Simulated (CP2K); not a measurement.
**Inner-shell spectrum of phosphinine**

Aim: the absorption lines of gas-phase phosphinine (P L₂,₃ edge), atom by atom, and how they depend on functional, basis and the core-level correction.

Main program and level: CP2K 2026.2; linear-response TDDFT with core-valence separation, all-electron GAPW.

## Step 1: Set-up

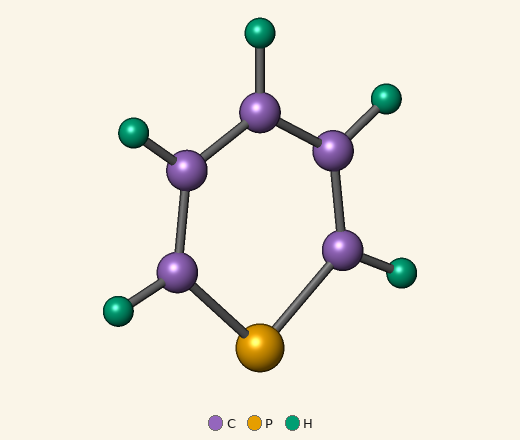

The starting structure, seen from a free direction (carbon purple, phosphorus orange, hydrogen teal).

Bond lengths: C1–C2 1.404 Å, C2–C3 1.393 Å, C3–P4 1.836 Å, P4–C5 1.836 Å, C1–C6 1.404 Å, C5–C6 1.393 Å, C1–H7 1.091 Å, C2–H8 1.091 Å, C3–H9 1.086 Å, C5–H10 1.086 Å, C6–H11 1.091 Å. Angles: C1–C2–C3 124.8°, C1–C2–H8 117.6°, C3–C2–H8 117.6°, C2–C1–C6 123.7°, C2–C1–H7 118.2°, C6–C1–H7 118.2°, C2–C3–P4 123.7°, C2–C3–H9 119.6°, P4–C3–H9 116.7°, C3–P4–C5 99.3°, P4–C5–C6 123.7°, P4–C5–H10 116.7°, C6–C5–H10 119.6°, C1–C6–C5 124.8°.

## Step 2: Geometry

The start structure is a rough guess, built from the bonding pattern.

run.inp

```
&GLOBAL
  PROJECT mol
  RUN_TYPE GEO_OPT
  PRINT_LEVEL LOW
  PREFERRED_DIAG_LIBRARY SCALAPACK
&END GLOBAL
&MOTION
  &GEO_OPT
    OPTIMIZER BFGS
    MAX_ITER 60
    MAX_FORCE 6.0E-4
    MAX_DR 6.0E-3
    RMS_DR 3.0E-3
  &END GEO_OPT
&END MOTION
&FORCE_EVAL
  &DFT
    BASIS_SET_FILE_NAME BASIS_MOLOPT_UZH
    POTENTIAL_FILE_NAME POTENTIAL_UZH
    CHARGE 0
    &MGRID
      CUTOFF 320
      REL_CUTOFF 40
    &END MGRID
    &SCF
      EPS_SCF 1.0E-6
      MAX_SCF 60
    &END SCF
    &XC
      &XC_FUNCTIONAL PBE
      &END XC_FUNCTIONAL
    &END XC
  &END DFT
  &SUBSYS
    &CELL
      ABC 12 12 12
      PERIODIC XYZ
    &END CELL
    &TOPOLOGY
      &CENTER_COORDINATES
      &END CENTER_COORDINATES
    &END TOPOLOGY
    &COORD
      C    -0.249200    1.116300    0.056500
      C    -1.312600    0.202900   -0.017100
      C    -1.169600   -1.180500   -0.090700
      P     0.454700   -2.036800   -0.103200
      C     1.561600   -0.575500    0.001800
      C     1.102600    0.737900    0.064700
      H    -0.486500    2.179500    0.110400
      H    -2.326400    0.606800   -0.016500
      H    -2.053400   -1.809900   -0.144700
      H     2.629800   -0.772400    0.013900
      H     1.849000    1.531700    0.124800
    &END COORD
    &KIND C
      BASIS_SET TZV2P-MOLOPT-PBE-GTH-q4
      POTENTIAL GTH-PBE-q4
    &END KIND
    &KIND P
      BASIS_SET TZV2P-MOLOPT-PBE-GTH-q5
      POTENTIAL GTH-PBE-q5
    &END KIND
    &KIND H
      BASIS_SET TZV2P-MOLOPT-PBE-GTH-q1
      POTENTIAL GTH-PBE-q1
    &END KIND
  &END SUBSYS
&END FORCE_EVAL
```

The run is started by

```sh
$ OMP_NUM_THREADS=2 cp2k.psmp -i run.inp -o run.out
```

Numbers of over 12 decimals in the logs are rounded to 6 here.

The program printed:

```text
 [... set-up and first SCF ...]
    18 DIIS/Diag.  0.81E-06    0.9     0.00000099       -37.9567437144 -6.75E-13
  *** SCF run converged in    18 steps ***
  Electronic density on regular grids:        -30.0000000000        0.0000000000
  Core density on regular grids:               29.9999999973       -0.0000000027
  Total charge density on r-space grids:       -0.0000000027
  Total charge density g-space grids:          -0.0000000027
  Overlap energy of the core charge distribution:               2.4837e-06
[...]
Total charge density on r-space grids:       -0.0000000026
  Total charge density g-space grids:          -0.0000000026
  Overlap energy of the core charge distribution:               2.38676e-06
  Self energy of the core charge distribution:                -90.086128
  Core Hamiltonian energy:                                     26.740256
  Hartree energy:                                              37.476243
  Exchange-correlation energy:                                -12.095119
  Total energy:                                               -37.964747
 ENERGY| Total FORCE_EVAL ( QS ) energy [hartree]            -37.964747
```

Run time: 1.8 min. Hardware: 2 threads of Arm Neoverse V1, shared host; peak memory 0.96 GiB.

The optimisation converged. Bond lengths (Å): C1–C2 1.399, C1–C6 1.399, C2–C3 1.395, C3–P4 1.739, P4–C5 1.739, C5–C6 1.395, C–H 1.090 to 1.093.

## Step 3: P L₂,₃ edge, PBEh(45%), aug-cc-pVDZ

One atom of each bonding pattern is excited: P4 (bonded to 2 C).

run.inp

```
&GLOBAL
  PROJECT mol
  RUN_TYPE ENERGY
  PRINT_LEVEL LOW
  PREFERRED_DIAG_LIBRARY SCALAPACK
&END GLOBAL
&FORCE_EVAL
  &DFT
    BASIS_SET_FILE_NAME EMSL_BASIS_SETS
    POTENTIAL_FILE_NAME POTENTIAL
    AUTO_BASIS RI_XAS MEDIUM
    CHARGE 0
    &MGRID
      CUTOFF 300
      REL_CUTOFF 50
      NGRIDS 5
    &END MGRID
    &QS
      METHOD GAPW
    &END QS
    &POISSON
      PERIODIC NONE
      PSOLVER WAVELET
    &END POISSON
    &SCF
      SCF_GUESS ATOMIC
      EPS_SCF 1.0E-07
      MAX_SCF 60
    &END SCF
    &RELATIVISTIC
      METHOD ZORA
      ZORA_TYPE MP
      TRANSFORMATION ATOM
    &END RELATIVISTIC
    &XC
      &XC_FUNCTIONAL
        &HYB_GGA_XC_PBEH
          _BETA 0.45
        &END HYB_GGA_XC_PBEH
      &END XC_FUNCTIONAL
      &HF
        FRACTION 0.45
        &MEMORY
          MAX_MEMORY 3600
        &END MEMORY
      &END HF
    &END XC
    &XAS_TDP
      &DONOR_STATES
        DEFINE_EXCITED BY_INDEX
        ATOM_LIST 4
        STATE_TYPES 2p
        N_SEARCH 10
        LOCALIZE
      &END DONOR_STATES
      TAMM_DANCOFF T
      N_EXCITED 16
      EXCITATIONS RCS_SINGLET
      EXCITATIONS RCS_TRIPLET
      SOC
      GRID P 150 200
      &KERNEL
        RI_REGION 3
        &XC_FUNCTIONAL
          &HYB_GGA_XC_PBEH
            _BETA 0.45
          &END HYB_GGA_XC_PBEH
        &END XC_FUNCTIONAL
        &EXACT_EXCHANGE
          FRACTION 0.45
        &END EXACT_EXCHANGE
      &END KERNEL
    &END XAS_TDP
    &LOCALIZE
    &END LOCALIZE
  &END DFT
  &SUBSYS
    &CELL
      ABC 13 13 13
      PERIODIC NONE
    &END CELL
    &TOPOLOGY
      &CENTER_COORDINATES
      &END CENTER_COORDINATES
    &END TOPOLOGY
    &COORD
      C    -0.251524    1.126048    0.056288
      C    -1.302419    0.205567   -0.017139
      C    -1.104669   -1.173724   -0.088472
      P     0.440437   -1.972228   -0.099084
      C     1.500058   -0.596594   -0.000346
      C     1.091787    0.736009    0.063597
      H    -0.488246    2.188768    0.110262
      H    -2.324878    0.590841   -0.017404
      H    -1.987276   -1.816118   -0.143079
      H     2.572914   -0.805366    0.011533
      H     1.853816    1.516798    0.123845
    &END COORD
    &KIND C
      BASIS_SET aug-cc-pVDZ
      POTENTIAL ALL
    &END KIND
    &KIND P
      BASIS_SET aug-cc-pVDZ
      POTENTIAL ALL
    &END KIND
    &KIND H
      BASIS_SET aug-cc-pVDZ
      POTENTIAL ALL
    &END KIND
  &END SUBSYS
&END FORCE_EVAL
```

The program printed:

```text
[banner, memory and clock lines left out]
 [... set-up lines ...]
 [... banner ...]
 TOTAL NUMBERS AND MAXIMUM NUMBERS
  Total number of            - Atomic kinds:                                   3
                             - Atoms:                                         11
                             - Shell sets:                                    73
                             - Shells:                                        81
                             - Primitive Cartesian functions:                144
                             - Cartesian basis functions:                    199
                             - Spherical basis functions:                    187
  Maximum angular momentum of the orbital basis functions:                     2
 SCF PARAMETERS         Density guess:                                    ATOMIC
                        max_scf:                                              60
                        max_scf_history:                                       0
                        max_diis:                                              4
                        eps_scf:                                        1.00E-07
                        eps_scf_history:                                0.00E+00
                        eps_diis:                                       1.00E-01
                        eps_eigval:                                     1.00E-05
                        level_shift [a.u.]:                             0.000000
                        Mixing method:                           DIRECT_P_MIXING
                        No outer SCF
 Extrapolation method: initial_guess
 Number of electrons:                                                         50
 Number of occupied orbitals:                                                 25
 Number of molecular orbitals:                                                25
 Number of orbital functions:                                                187
 Number of independent orbital functions:                                    187
 SCF WAVEFUNCTION OPTIMIZATION
  Step     Update method      Time    Convergence         Total energy    Change
     1 P_Mix/Diag. 0.40E+00   16.6     2.13015933      -537.5537275822 -5.38E+02
     2 P_Mix/Diag. 0.40E+00    2.7     1.21072382      -536.6575343399  8.96E-01
     3 P_Mix/Diag. 0.40E+00    2.8     0.70973455      -536.2525479376  4.05E-01
     4 P_Mix/Diag. 0.40E+00    2.8     0.42142503      -536.0592391643  1.93E-01
     5 P_Mix/Diag. 0.40E+00    2.8     0.25434635      -535.9616798512  9.76E-02
     6 P_Mix/Diag. 0.40E+00    2.8     0.15515477      -535.9099818684  5.17E-02
     7 P_Mix/Diag. 0.40E+00    2.8     0.09468945      -535.8815085390  2.85E-02
     8 DIIS/Diag.  0.16E-02    2.8     0.06006589      -535.8653766435  1.61E-02
     9 DIIS/Diag.  0.11E-03    3.2     0.00011661      -535.8426258868  2.28E-02
    10 DIIS/Diag.  0.11E-03    3.2     0.00042142      -535.8426258787  8.08E-09
    11 DIIS/Diag.  0.41E-04    3.1     0.00014898      -535.8426259652 -8.64E-08
    12 DIIS/Diag.  0.17E-04    2.8     0.00006927      -535.8426259790 -1.38E-08
    13 DIIS/Diag.  0.10E-04    3.0     0.00000916      -535.8426259798 -7.72E-10
    14 DIIS/Diag.  0.52E-05    2.8     0.00001263      -535.8426259799 -1.13E-10
    15 DIIS/Diag.  0.12E-05    2.8     0.00000357      -535.8426259800 -4.74E-11
    16 DIIS/Diag.  0.68E-06    3.0     0.00000108      -535.8426259800 -2.61E-12
    17 DIIS/Diag.  0.19E-06    3.3     0.00000046      -535.8426259800 -1.02E-12
    18 DIIS/Diag.  0.76E-07    3.3     0.00000016      -535.8426259800  5.68E-13
    19 DIIS/Diag.  0.45E-07    2.9     0.00000004      -535.8426259800 -4.55E-13
  *** SCF run converged in    19 steps ***
  Electronic density on regular grids:        -34.0955556419       15.9044443581
  Core density on regular grids:               50.0000000000       -0.0000000000
  Hard and soft densities (Lebedev):         -233.0257384072     -217.1212935281
  Total Rho_soft + Rho1_hard - Rho1_soft      -50.0000005210
  Total charge density (r-space):              -0.0000005210
  Total Rho_soft + Rho0_soft (g-space):        -0.0000004883
  Overlap energy of the core charge distribution:               9.05711e-06
  Self energy of the core charge distribution:               -300.223843
  Core Hamiltonian energy:                                   -229.427554
  Hartree energy:                                             101.186870
  Exchange-correlation energy:                                 -9.154254
  Hartree-Fock Exchange energy:                               -22.626125
  GAPW| Exc from hard and soft atomic rho1:                   -20.101360
  GAPW| local Eh = 1 center integrals:                        -55.496369
  Total energy:                                              -535.842626
  !===========================================================================!
  !                              XAS TDP                                      !
  !    Starting TDDFPT driven X-rays absorption spectroscopy calculations     !
  !===========================================================================!
  # Create and initialize the XAS_TDP environment
 LOCALIZE| The spread relative to a set of orbitals is computed
 LOCALIZE| Orbitals to be localized: Those with index between          1 and       10
 LOCALIZE| Spread defined by the Berry phase operator
 LOCALIZE| Optimal unitary transformation generated by Jacobi algorithm
  XAS_TDP| Reference calculation: Restricted Closed-Shell Kohn-Sham
  XAS_TDP| Tamm-Dancoff Approximation (TDA): On
  XAS_TDP| Transition Dipole Representation: VELOCITY
  XAS_TDP| EPS_PGF_XAS: 1.0E-05 (= EPS_PGF_ORB)
  XAS_TDP| EPS_FILTER: 1.0E-10
  XAS_TDP| Radial Grid(s) Info: Kind,  na,  nr
                                   P, 150, 200
  XAS_TDP| RI Region's Radius:  3.00 Ang
  XAS_TDP| XC Kernel Functional(s) used for the kernel:
 [... set-up lines ...]
  XAS_TDP| Exact Exchange Kernel: Yes
  EXACT_EXCHANGE| Scale: 0.450
  EXACT_EXCHANGE| Potential : Coulomb
  EXACT_EXCHANGE| EPS_SCREENING: 1.0E-08
  XAS_TDP| Overlap matrix occupation:  1.00
  # Localizing core orbitals for better identification
    Spread Functional     sum_in -w_i ln(|z_in|^2)    sum_in w_i(1-|z_in|^2)
                          sum_in w_i(1-|z_in|^2)/n
    Initial Spread (Berry) :                24.5822253936       21.8284827480
                                             2.1828482748
    Localization by iterative Jacobi rotation
    Localization  for spin   1 converged in   3582 iterations
    Spread Functional     sum_in -w_i ln(|z_in|^2)    sum_in w_i(1-|z_in|^2)
                          sum_in w_i(1-|z_in|^2)/n
    Total Spread (Berry) :                   1.4616938703        1.4586646397
                                             0.1458664640
  # Diagonalize localized MOs wrt the KS matrix in the subspace of each excited
    atom for better donor state identification.
  # Assign the relevant subset of the   10  lowest energy MOs to excited atoms
                    Associated    Associated        Distance to   MO spread (Ang^2)
  Spin  MO index    atom index     atom kind    MO center (Ang)   -w_i ln(|z_ij|^2)
     1         1             4             P          2.535E-06           4.055E-03
     1         7             4             P          2.333E-03           8.969E-02
     1         8             4             P          5.549E-05           8.229E-02
     1         9             4             P          1.528E-04           8.250E-02
     1        10             4             P          1.975E-03           8.234E-02
  # Integrating the xc kernel on the atomic grids ...
      Excited atom, natoms in RI_REGION:
                 4                    7
  # Computing the RI 3-center Coulomb integrals ...
  # Computing the RI 3-center Exchange integrals for batch    1(/   1) of 1 atoms of kind: P
  # Start of calculations for donor state of type 2p for atom   4 of kind P
    The following localized MO(s) have been associated with the donor state(s)
    based on the overlap with the components of a minimal STO basis:
                                             Spin   MO index     overlap(sum)
                                                1          8          1.23813
                                                1          9          1.22739
                                                1         10          1.07477
    The next best overlap for spin 1 is 0.00734 for MO with index    7
    Mulliken population analysis retricted to the associated MO(s) yields:
                                                  Spin  MO index     charge
                                                     1         8      1.000
                                                     1         9      1.005
                                                     1        10      1.004
    Calculations done:
    First singlet XAS excitation energy (eV):                129.057713
    First triplet XAS excitation energy (eV):                128.829659
    First SOC XAS excitation energy (eV):                    128.588979
  !===========================================================================!
  !     End of TDDFPT driven X-rays absorption spectroscopy calculations      !
  !===========================================================================!
 ENERGY| Total FORCE_EVAL ( QS ) energy [hartree]           -535.842626
```

Wall time 78 s (2 threads); peak memory 1.9 GiB; 2.3 min of CPU time.

187 basis functions. The leading line of an atom is its first one with 35 % of the strongest within 2.5 eV of its lowest line over the strength cut. The first lines with a strength over 0.0003, states within 0.01 eV together:

| atom | energy (eV) | states | strength, one atom |
| --- | --- | --- | --- |
| P4 (bonded to 2 C) | 130.96 | 4 | 0.0003 |
|  | 131.04 | 4 | 0.0014 |
|  | 131.64 | 1 | 0.0008 |
|  | 131.78 | 2 | 0.0020 |
|  | 131.83 | 4 | 0.0009 |
|  | 131.98 | 1 | 0.0019 |
|  | 132.56 | 2 | 0.0016 |

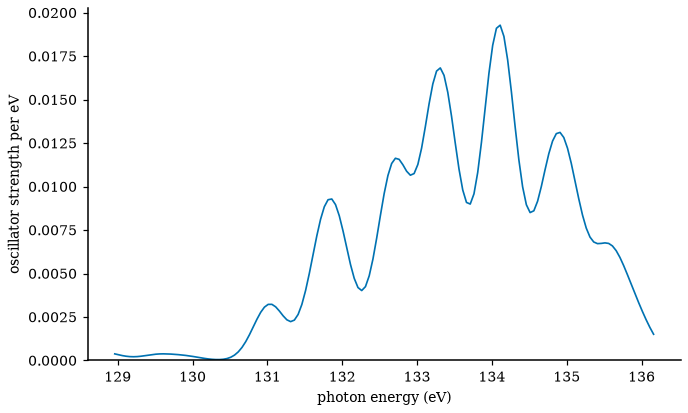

The P L₂,₃ spectrum of all atoms, Gaussian full width 0.5 eV.

## Step 4: GW2X correction, P L₂,₃ edge

Changed: GW2X switched on. The orbitals of the earlier run with this functional and basis are copied in, so most of the SCF is skipped.

Changes to run.inp since step 3:

```diff
@@ -25,3 +25,3 @@
     &SCF
-      SCF_GUESS ATOMIC
+      SCF_GUESS RESTART
       EPS_SCF 1.0E-07
@@ -72,2 +72,4 @@
       &END KERNEL
+      &GW2X
+      &END GW2X
     &END XAS_TDP
```

The program printed:

```text
 [... SCF ...]
 Total energy:                                              -535.842626
 [...]
  # Start of calculations for donor state of type 2p for atom   4 of kind P
    The following localized MO(s) have been associated with the donor state(s)
    based on the overlap with the components of a minimal STO basis:
                                             Spin   MO index     overlap(sum)
                                                1          8          1.23813
                                                1          9          1.22739
                                                1         10          1.07477
    The next best overlap for spin 1 is 0.00734 for MO with index    7
    Mulliken population analysis retricted to the associated MO(s) yields:
                                                  Spin  MO index     charge
                                                     1         8      1.000
                                                     1         9      1.005
                                                     1        10      1.004
    - GW2X correction for donor MO with spin  1 and MO index    8:
                             iteration                convergence (eV)
                                     1                        7.417831
                                     2                        1.518440
                                     3                        0.019409
                                     4                        0.000002
      Final GW2X shift for this donor MO (eV):   2.934183
    - GW2X correction for donor MO with spin  1 and MO index    9:
                             iteration                convergence (eV)
[...]
Final GW2X shift for this donor MO (eV):   2.912683
    - GW2X correction for donor MO with spin  1 and MO index   10:
                             iteration                convergence (eV)
[...]
3                        0.028679
                                     4                        0.000001
      Final GW2X shift for this donor MO (eV):   2.980668
    Calculations done:
    First singlet XAS excitation energy (eV):                132.038379
    First triplet XAS excitation energy (eV):                131.763833
    First SOC XAS excitation energy (eV):                    131.532003
    Ionization potentials for XPS (GW2X + SOC):              137.970028
                                                             137.148178
                                                             137.149252
  !===========================================================================!
  !     End of TDDFPT driven X-rays absorption spectroscopy calculations      !
  !===========================================================================!
 ENERGY| Total FORCE_EVAL ( QS ) energy [hartree]           -534.241166
```

Elapsed: 28 s, on 2 threads; peak memory 1.9 GiB; 50 s of CPU time.

The closing ENERGY line (-534.241 Ha) differs from the SCF total energy (-535.843 Ha); it is printed after the GW2X step and isn't used here.

The lowest line over the strength cut lies at 133.91 eV, against 130.96 eV (PBEh(45%), aug-cc-pVDZ).

Core ionisation energies at this level: P4 137.15/137.15/137.97 eV; the 2p½ level lies 0.82 eV above the 2p3/2 pair.

(Part 1 of 2 ends here.)

[Banner, clock and machine lines of the logs are left out without a mark of their own.]

[Logs are printed without paths, hosts, clocks, repeated set-up lines and the standing remarks that a program may print on its own settings, such as how far it seeks lower states.]

[Hosts, paths, dates, database ids (printed as entryN), source tags and the programs' standing remarks are cut or masked in the printed files.]
